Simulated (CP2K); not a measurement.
# CF+ (SMILES [C+]F) at GFN1-xTB

Aim: the vertical ionisation energy of CF+ at GFN1-xTB, from 2 runs. 

The results are computed with CP2K 2026.2.

5 further runs of the same task are left out: 2 that didn't finish, 3 set aside as unsound or not needed.

**1. The molecule**

CF+: 2 atoms, total charge +1, spin state singlet. As SMILES, `[C+]F`. The coordinates come from a PBE0-D4/def2-TZVP relaxation.

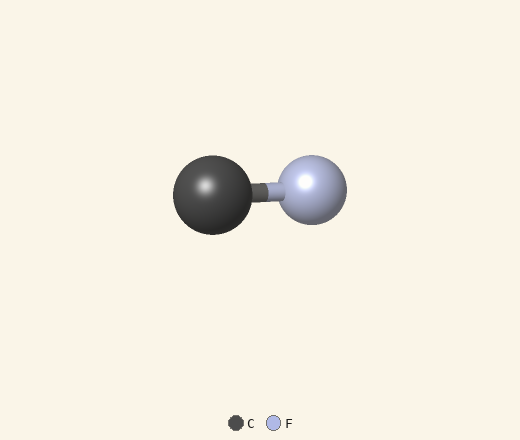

Viewed from a chosen angle; carbon dark grey, fluorine light blue.

**2. A single-point energy at GFN1-xTB**

qs.inp reads:

```
&GLOBAL
  PROJECT qs
  RUN_TYPE ENERGY
  PRINT_LEVEL MEDIUM
&END

&FORCE_EVAL
  METHOD QUICKSTEP
  &DFT
    CHARGE 1
    MULTIPLICITY 1
    &QS
      METHOD XTB
      EPS_DEFAULT 1.0E-10
      &XTB
        GFN_TYPE TBLITE
        &TBLITE
          METHOD GFN1
        &END
        CHECK_ATOMIC_CHARGES F
      &END
    &END
    &POISSON
      PERIODIC NONE
      POISSON_SOLVER ANALYTIC
    &END
    &SCF
      SCF_GUESS ATOMIC
      EPS_SCF 1.0E-07
      MAX_SCF 150
      ADDED_MOS 4
      &DIAGONALIZATION
        ALGORITHM STANDARD
      &END
      &MIXING
        METHOD DIRECT_P_MIXING
        ALPHA 0.4
      &END
      &SMEAR ON
        METHOD FERMI_DIRAC
        ELECTRONIC_TEMPERATURE [K] 300
      &END
    &END
    &PRINT
      &MOMENTS
        PERIODIC F
        REFERENCE COM
        MAX_MOMENT 1
      &END
      &MO ON
        ENERGIES T
        OCCUPATION_NUMBERS T
        NDIGITS 6
        &EACH
          QS_SCF 0
        &END
        ADD_LAST NUMERIC
      &END
      &HIRSHFELD OFF
      &END
    &END
  &END
  &SUBSYS
    &CELL
      ABC [angstrom] 17 16.3 16.5
      PERIODIC NONE
    &END
    &COORD
      UNIT bohr
      C      0.9302555    -0.3039247     0.4784220
      F     -0.9302555     0.3039247    -0.4784220
    &END
    &TOPOLOGY
      &CENTER_COORDINATES
      &END
    &END
  &END
&END
```

The run is started by

```
OMP_NUM_THREADS=1 cp2k.psmp -i qs.inp -o qs.out
```

Standard output:

```text
CP2K| version string:                                       CP2K version 2026.2
 CP2K| Input file name                                                    qs.inp

 GLOBAL| Basis set file name                                           BASIS_SET
 GLOBAL| Potential file name                                           POTENTIAL
 GLOBAL| Coordinate file name                                      __STD_INPUT__
 GLOBAL| Method name                                                        CP2K
 GLOBAL| Project name                                                         qs
 GLOBAL| Run type                                                         ENERGY
 GLOBAL| FFT library                                                       FFTW3
 GLOBAL| Diagonalization library                                       ScaLAPACK
 GLOBAL| Global print level                                               MEDIUM
 GLOBAL| Total number of message passing processes                             1
 GLOBAL| Number of threads for this process                                    1
 GLOBAL| CPU model name                     Intel(R) Xeon(R) Processor @ 2.70GHz

 CELL| Volume [angstrom^3]:                                          4572.150000
 CELL| Vector a [angstrom]:      17.000     0.000     0.000   |a| =    17.000000
 CELL| Vector b [angstrom]:       0.000    16.300     0.000   |b| =    16.300000
 CELL| Vector c [angstrom]:       0.000     0.000    16.500   |c| =    16.500000
 CELL| Angle (b,c), alpha [degree]:                                    90.000000
 CELL| Angle (a,c), beta  [degree]:                                    90.000000
 CELL| Angle (a,b), gamma [degree]:                                    90.000000
 CELL| Numerically orthorhombic:                                             YES
 CELL| Periodicity                                                          NONE

 GENERATE|  Preliminary Number of Bonds generated:                             0
 GENERATE|  Achieved consistency in connectivity generation.

                  #####   #####        #     #   #     #       #
                 #     # #     #      #    ##### #     #   # #####  ####
                 #     # #           #       #   ###   #       #   #    #
                 #     #  #####     #        #   #  #  #   #   #   ######
                 #   # #       #   #         #   #   # #   #   #   #
                 #    #  #     #  #          #   #  #  # # #   #    #   #
                  #### #  #####  #           #   ###   ##  #   #     ###

                                   GFN1-xTB
                                 Version 0.0
                            Johann V. Pototschnig

 xTB| Parameter file                                             xTB1_parameters
 xTB| Basis expansion STO-NG                                                   6
 xTB| Basis expansion STO-NG for Hydrogen                                      4
 xTB| Repulsive pair potential accuracy                               0.1000E-09
 xTB| Repulsive enhancement factor                                      0.000000
 xTB| Halogen interaction potential                                            T
 xTB| Halogen interaction potential cutoff radius                         20.000
 xTB| Nonbonded interactions                                                   F
 xTB| vdW potential type:                                              DFTD3(BJ)
 xTB| D3 Dispersion: Parameter                                         dftd3.dat
 xTB| Huckel constants ks kp kd                        1.850     2.250     2.000
 xTB| Huckel constants ksp k2sh                                  2.080     2.850
 xTB| Mataga-Nishimoto exponent                                            2.000
 xTB| Repulsion potential exponent                                         1.500
 xTB| Coordination number scaling kcn(s) kcn(p) kc     0.006    -0.003    -0.005
 xTB| Electronegativity scaling                                           -0.007
 xTB| Halogen potential scaling kxr kx2                          1.300     0.440
 xTB| SCC mixer:                                                       AUTO
 xTB| tblite accuracy:                                                 1.000E+00
 xTB| tblite SCC mixer damping:                                            0.400
 xTB| tblite SCC mixer iterations:                                           250
 xTB| tblite SCC mixer memory:                                               250
 xTB| tblite SCC mixer solver:                                         GVD
 xTB| tblite SCC mixer omega0:                                         1.000E-02
 xTB| tblite SCC mixer min weight:                                     1.000E+00
 xTB| tblite SCC mixer max weight:                                     1.000E+05
 xTB| tblite SCC mixer weight factor:                                  1.000E-02

 ATOMIC KIND INFORMATION

  1. Atomic kind: C                                     Number of atoms:       1

     Orbital Basis Set                                                 C _STO-6G

       Number of orbital shell sets:                                           2
       Number of orbital shells:                                               2
       Number of primitive Cartesian functions:                               12
       Number of Cartesian basis functions:                                    4
       Number of spherical basis functions:                                    4
       Norm type:                                                              3

     AE Potential information for                                         Carbon
       Gaussian exponent of the core charge distribution:               3.373250
       Electronic configuration (s p d ...):                       2   2   0   0

  2. Atomic kind: F                                     Number of atoms:       1

     Orbital Basis Set                                                 F _STO-6G

       Number of orbital shell sets:                                           2
       Number of orbital shells:                                               2
       Number of primitive Cartesian functions:                               12
       Number of Cartesian basis functions:                                    4
       Number of spherical basis functions:                                    4
       Norm type:                                                              3

     AE Potential information for                                       Fluorine
       Gaussian exponent of the core charge distribution:               3.858025
       Electronic configuration (s p d ...):                       2   5   0   0

 MOLECULE KIND INFORMATION

 All atoms are their own molecule, skipping detailed information

 TOTAL NUMBERS AND MAXIMUM NUMBERS

  Total number of            - Atomic kinds:                                   2
                             - Atoms:                                          2
                             - Shell sets:                                     4
                             - Shells:                                         4
                             - Primitive Cartesian functions:                 24
                             - Cartesian basis functions:                      8
                             - Spherical basis functions:                      8

  Maximum angular momentum of the orbital basis functions:                     1

 MODULE QUICKSTEP: ATOMIC COORDINATES IN ANGSTROM

   Atom Kind Element         X             Y             Z       Z(eff)     Mass
      1    1 C     6      8.992270      7.989170      8.503170   4.0000  12.0107
      2    2 F     9      8.007730      8.310830      7.996830   7.0000  18.9984

 SCF PARAMETERS         Density guess:                                    ATOMIC
                        --------------------------------------------------------
                        max_scf:                                             150
                        max_scf_history:                                       0
                        max_diis:                                              4
                        --------------------------------------------------------
                        eps_scf:                                        1.00E-07
                        eps_scf_history:                                0.00E+00
                        eps_diis:                                       1.00E-01
                        eps_eigval:                                     1.00E-05
                        --------------------------------------------------------
                        level_shift [a.u.]:                             0.000000
                        added MOs                                         3    0
                        --------------------------------------------------------
                        Mixing method:                           DIRECT_P_MIXING
                        --------------------------------------------------------
                        Smear method:                                FERMI_DIRAC
                        Electronic temperature [K]:                        300.0
                        Electronic temperature [a.u.]:                  9.50E-04
                        Accuracy threshold:                             1.00E-10
                        --------------------------------------------------------
                        No outer SCF

 PW_GRID| Information for grid number                                          1
 PW_GRID| Cutoff [a.u.]                                                      1.0
 PW_GRID| spherical cutoff:                                                   NO
 PW_GRID|   Bounds   1             -7       7                Points:          15
 PW_GRID|   Bounds   2             -7       7                Points:          15
 PW_GRID|   Bounds   3             -7       7                Points:          15
 PW_GRID| Volume element (a.u.^3)   9.142         Volume (a.u.^3)     30854.3980
 PW_GRID| Grid span                                                    FULLSPACE

 POISSON| Solver                                                        ANALYTIC
 POISSON| Periodicity                                                       NONE

 Extrapolation method: initial_guess

 Number of electrons:                                                         10
 Number of occupied orbitals:                                                  5
 Number of molecular orbitals:                                                 8

 Number of orbital functions:                                                  8
 Number of independent orbital functions:                                      8

 SCF WAVEFUNCTION OPTIMIZATION

  Step     Update method      Time    Convergence         Total energy    Change
  ------------------------------------------------------------------------------
     1 TBLite/Diag 0.40E+00    0.0     0.65551465        -5.7218958795 -5.72E+00
     2 TBLite/Diag 0.40E+00    0.0     0.85429728        -6.1867048138 -4.65E-01
     3 TBLite/Diag 0.40E+00    0.0     0.18529276        -6.4310569351 -2.44E-01
     4 TBLite/Diag 0.40E+00    0.0     0.07025305        -6.4655317685 -3.45E-02
     5 TBLite/Diag 0.40E+00    0.0     0.02648418        -6.4714490620 -5.92E-03
     6 TBLite/Diag 0.40E+00    0.0     0.03323962        -6.4737352002 -2.29E-03
     7 TBLite/Diag 0.40E+00    0.0     0.00164030        -6.4737538087 -1.86E-05
     8 TBLite/Diag 0.40E+00    0.0     0.00129837        -6.4737589554 -5.15E-06
     9 TBLite/Diag 0.40E+00    0.0     0.00014099        -6.4737590042 -4.88E-08
    10 TBLite/Diag 0.40E+00    0.0     0.00000173        -6.4737590042 -7.61E-12
    11 TBLite/Diag 0.40E+00    0.0     7.6989E-09        -6.4737590042  5.33E-15

  *** SCF run converged in    11 steps ***

  Core Hamiltonian energy:                                     -6.75917274206869
  Repulsive potential energy:                                   0.04417845578525
  Electrostatic energy:                                         0.24134801562784
  Self-consistent dispersion energy:                            0.00000000000000
  Non-self consistent dispersion energy:                       -0.00011273355511
  Correction for halogen bonding:                               0.00000000000000
  Electronic entropic energy:                                  -0.00000000000000
  Fermi energy:                                                -0.82850525019116

  Total energy:                                                -6.47375900421070
  Total energy (extrapolated to T->0):                         -6.47375900421070

 MULLIKEN POPULATION ANALYSIS

  # Atom   Element   Kind        Atomic population                    Net charge
       1     C          1                 3.211638                      0.788362
       2     F          2                 6.788362                      0.211638
 # Total charge                          10.000000                      1.000000

 TB_DIPOLE| Dipole type                                             non-periodic
 TB_DIPOLE| Ref. Point [Bohr]      15.85304500      15.46975547      15.48243126
 TB_DIPOLE| Moment [a.u.]           0.74612725      -0.24376798       0.38372650
 TB_DIPOLE| Moment [Debye]          1.89646612      -0.61959633       0.97533539
 TB_DIPOLE| Derivative [a.u.]       0.00000000       0.00000000       0.00000000

 MO| EIGENVALUES AND OCCUPATION NUMBERS
 MO|
 MO|  Index      Eigenvalue [a.u.]        Eigenvalue [eV]             Occupation
 MO|      1              -1.417321             -38.567261               2.000000
 MO|      2              -1.143336             -31.111746               2.000000
 MO|      3              -1.110298             -30.212750               2.000000
 MO|      4              -1.110298             -30.212750               2.000000
 MO|      5              -0.952924             -25.930374               2.000000
 MO|      6              -0.794262             -21.612973               0.000000
 MO|      7              -0.794262             -21.612973               0.000000
 MO|      8              -0.048730              -1.326005               0.000000
 MO| Sum:                                                              10.000000
 MO| E(Fermi):           -0.828505 a.u.        -22.544774 eV
 MO| Band gap:            0.158662 a.u.          4.317401 eV

 ENERGY| Total FORCE_EVAL ( QS ) energy [hartree]             -6.473759004210705

 MEMORY| Estimated peak process memory [MiB]                                 192

 -------------------------------------------------------------------------------
 ----                             MULTIGRID INFO                            ----
 -------------------------------------------------------------------------------
 total grid count     :           600              cutoff [a.u.]            1.00

 -------------------------------------------------------------------------------
 -                                                                             -
 -                                T I M I N G                                  -
 -                                                                             -
 -------------------------------------------------------------------------------
 SUBROUTINE                       CALLS  ASD         SELF TIME        TOTAL TIME
                                MAXIMUM       AVERAGE  MAXIMUM  AVERAGE  MAXIMUM
 CP2K                                 1  1.0    0.005    0.005    0.034    0.034
 qs_energies                          1  2.0    0.000    0.000    0.020    0.020
 scf_env_do_scf                       1  3.0    0.000    0.000    0.016    0.016
 scf_env_do_scf_inner_loop           11  4.0    0.001    0.001    0.016    0.016
 qs_scf_new_mos                      11  5.0    0.000    0.000    0.013    0.013
 calculate_dm_sparse                 12  6.0    0.000    0.000    0.008    0.008
 cp_dbcsr_plus_fm_fm_t               12  7.0    0.000    0.000    0.008    0.008
 qs_init_subsys                       1  2.0    0.003    0.003    0.007    0.007
 dbcsr_multiply_generic              12  8.0    0.000    0.000    0.006    0.006
 copy_dbcsr_to_fm                    23  6.3    0.000    0.000    0.004    0.004
 make_m2s                            24  9.0    0.000    0.000    0.004    0.004
 dbcsr_complete_redistribute         47  8.2    0.001    0.001    0.003    0.003
 eigensolver                         12  6.0    0.000    0.000    0.003    0.003
 init_scf_run                         1  3.0    0.000    0.000    0.002    0.002
 qs_diis_b_step                      10  6.0    0.000    0.000    0.002    0.002
 -------------------------------------------------------------------------------

 -------------------------------------------------------------------------------
```

Wall time 1.2 s (1 thread of Intel Xeon at 2.70GHz, shared host); peak memory 0.19 GiB.

[end of part 1 of 2]
